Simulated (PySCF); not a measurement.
# C6H7N (2-cyclopentene-1-carbonitrile): levels of theory compared

Wanted: a comparison of 6 runs (BLYP/6-31G*, SVWN5/6-31G*, TPSS/6-31G*, r2SCAN/6-31G*, revPBE/6-31G*, CCSD(T)/6-31G*) of C6H7N (2-cyclopentene-1-carbonitrile). Input form: a Python script.

Program for the calculation: PySCF 2.14.0.

1 further run of the same task is left out (set aside as unsound or not needed).

**1. Starting point**

The species is C6H7N (14 atoms), meant as a singlet with charge 0. SMILES: `N#CC1C=CCC1`. The C7–H13 distance was set to 1.961 Å, away from the relaxed value. At this shape a bond of the SMILES string is far longer than usual.

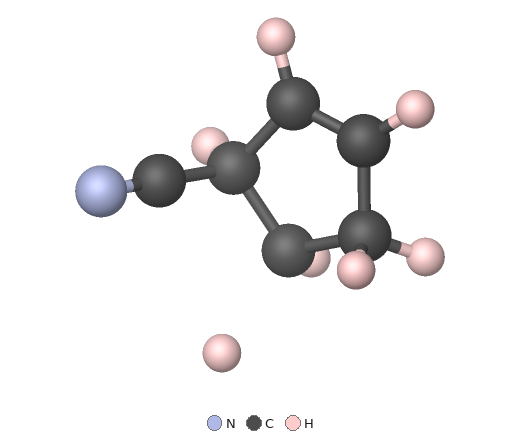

Viewed from a chosen angle; nitrogen light blue, carbon dark grey, hydrogen pink.

**2. The energy at BLYP/6-31G(d) (spherical functions) (run 1)**

Input file input.py:

```python
from pyscf import gto, dft

mol = gto.Mole()
mol.atom = '''
N      2.565432     0.093267     4.354097
C      0.681148     0.082288     3.296210
C     -1.678288     0.085501     1.922624
C     -2.490379     2.778455     1.436625
C     -2.237704     3.396773    -0.968109
C     -1.235110     1.265483    -2.539964
C     -1.352103    -1.029967    -0.760598
H     -3.066103    -0.961275     3.047144
H     -3.118392     3.974406     2.955171
H     -2.652915     5.212989    -1.782675
H      0.705393     1.679598    -3.117804
H     -2.346930     0.977886    -4.251829
H      1.682102    -3.143673    -0.999457
H     -2.987566    -2.198876    -1.211316
'''
mol.max_memory = 1860
mol.basis = '6-31g*'
mol.charge = 0
mol.spin = 0
mol.unit = 'bohr'
mol.verbose = 4
mol.build()

mf = dft.RKS(mol, xc='blyp')
mf.grids.level = 5
mf.conv_tol = 1e-10
mf.kernel()
if not mf.converged:
    mf = mf.newton().run(mf.mo_coeff, mf.mo_occ)

etot = mf.e_tot
print('Final energy', etot)
```

Command:

```console
$ OMP_NUM_THREADS=1 python input.py
```

Log:

```text
PySCF version 2.14.0

[... 90 lines left out ...]
converged SCF energy = -287.303417191973
Final energy -287.3034171919729
```

Wall time 59 s (1 thread of Intel Xeon at 2.70GHz, shared host); peak memory 0.62 GiB.

**3. The energy at SVWN5/6-31G(d) (spherical functions) (run 2)**

Input file mol.xyz:

```xyz
14
C6H7N
N      1.357568     0.049355     2.304089
C      0.360448     0.043545     1.744279
C     -0.888112     0.045245     1.017409
C     -1.317852     1.470295     0.760229
C     -1.184142     1.797495    -0.512301
C     -0.653592     0.669665    -1.344091
C     -0.715502    -0.545035    -0.402491
H     -1.622512    -0.508685     1.612479
H     -1.650182     2.103165     1.563809
H     -1.403862     2.758595    -0.943351
H      0.373278     0.888805    -1.649871
H     -1.241942     0.517475    -2.249971
H      0.890130    -1.663560    -0.528890
H     -1.580952    -1.163595    -0.641001
```

Input file job.py:

```python
from pyscf import gto, dft

system = gto.Mole()
system.atom = 'mol.xyz'
system.verbose = 3
system.spin = 0
system.basis = '6-31g*'
system.max_memory = 1860
system.build()

mf = dft.RKS(system, xc='svwn')
mf.conv_tol = 1e-10
mf.grids.level = 5
mf.kernel()
if not mf.converged:
    mf = mf.newton().run(mf.mo_coeff, mf.mo_occ)

e_tot = mf.e_tot
print(f'total energy: {e_tot:.8f} hartree')
```

Command:

```console
$ OMP_NUM_THREADS=1 python job.py
```

Log:

```text
converged SCF energy = -284.818279988942
total energy: -284.81827999 hartree
```

Wall time 33 s (1 thread of Intel Xeon at 2.70GHz, shared host); peak memory 0.43 GiB.

Runs 3 to 5 aren't shown in full; the table further down has their settings and results.

**4. The energy at CCSD(T)/6-31G(d) (spherical functions) (run 6)**

Input file job.py:

```python
from pyscf import gto, cc

mol = gto.M(
    atom='''
N      2.565432     0.093267     4.354097
C      0.681148     0.082288     3.296210
C     -1.678288     0.085501     1.922624
C     -2.490379     2.778455     1.436625
C     -2.237704     3.396773    -0.968109
C     -1.235110     1.265483    -2.539964
C     -1.352103    -1.029967    -0.760598
H     -3.066103    -0.961275     3.047144
H     -3.118392     3.974406     2.955171
H     -2.652915     5.212989    -1.782675
H      0.705393     1.679598    -3.117804
H     -2.346930     0.977886    -4.251829
H      1.682102    -3.143673    -0.999457
H     -2.987566    -2.198876    -1.211316
''',
    max_memory=1860,
    verbose=3,
    basis='6-31g*',
    unit='bohr',
)

mf = mol.RHF()
mf.conv_tol = 1e-10
mf.kernel()
if not mf.converged:
    mf = mf.newton().run(mf.mo_coeff, mf.mo_occ)

mycc = cc.CCSD(mf, frozen=7)
mycc.kernel()
e_t = mycc.ccsd_t()
etot = mycc.e_tot + e_t
print('E(%s) = %.9f' % ('CCSD(T)', etot))
```

Command:

```console
$ OMP_NUM_THREADS=1 python job.py
```

Log:

```text
converged SCF energy = -285.561628964899
E(CCSD) = -286.5430586923164  E_corr = -0.9814297274170354
CCSD(T) correction = -0.0414805345754446
E(CCSD(T)) = -286.584539227
```

It took 2.5 min on 1 thread of Intel Xeon at 2.70GHz, shared host; peak memory 1.1 GiB.

**5. Overview of the runs**

| run | level | integration grid | frozen core orbitals | energy (Eh) | dipole moment (D) of the reference | HOMO energy (eV) | LUMO energy (eV) | wall time |
| --- | --- | --- | --- | --- | --- | --- | --- | --- |
| 1 | BLYP/6-31G* (spherical functions) | 5 | – | -287.303417 | 4.56 | -6.25 | -2.51 | 59 s |
| 2 | SVWN5/6-31G* (spherical functions) | 5 | – | -284.818280 | 4.48 | -6.49 | -2.68 | 33 s |
| 3 | TPSS/6-31G* (spherical functions) | 5 | – | -287.487148 | 4.64 | -6.53 | -2.52 | 1.8 min |
| 4 | r2SCAN/6-31G* (spherical functions) | 5 | – | -287.255150 | 4.69 | -6.71 | -2.57 | 1.8 min |
| 5 | revPBE/6-31G* (spherical functions) | 5 | – | -287.357802 | 4.53 | -6.39 | -2.59 | 75 s |
| 6 | CCSD(T)/6-31G* (spherical functions) | – | 7 | -286.584539 | 5.12 | -10.22 | 2.16 | 2.5 min |

**6. What came out**

| quantity | value |
| --- | --- |
| run 6: total energy | -286.58454 Eh |
| run 6: dipole moment (Hartree–Fock density) | 5.12 D |
| run 6: HOMO energy (Hartree–Fock orbitals) | -10.22 eV |
| run 6: LUMO energy (Hartree–Fock orbitals) | 2.16 eV |
| run 6: HOMO–LUMO gap (Hartree–Fock orbitals) | 12.38 eV |
| run 6: correlation energy (7 core orbitals frozen) | -1022.9 mEh |
| run 6: (T) correction | -41.48 mEh |
| run 6: T1 diagnostic | 0.015 |

What this shows: Over runs 1, 2, 3, 4, 5 the dipole moment (its size) runs from 4.48 D (SVWN5/6-31G*) to 4.69 D (r2SCAN/6-31G*). Over runs 1, 2, 3, 4, 5 the HOMO–LUMO gap runs from 3.74 eV (BLYP/6-31G*) to 4.14 eV (r2SCAN/6-31G*). Totals of different functionals can't be ranked against each other. In runs 1, 2, 3, 4, 5, 6 a closed-shell determinant meets a far-stretched bond, which it describes badly. All runs together took 8.8 min, the longest 2.5 min.
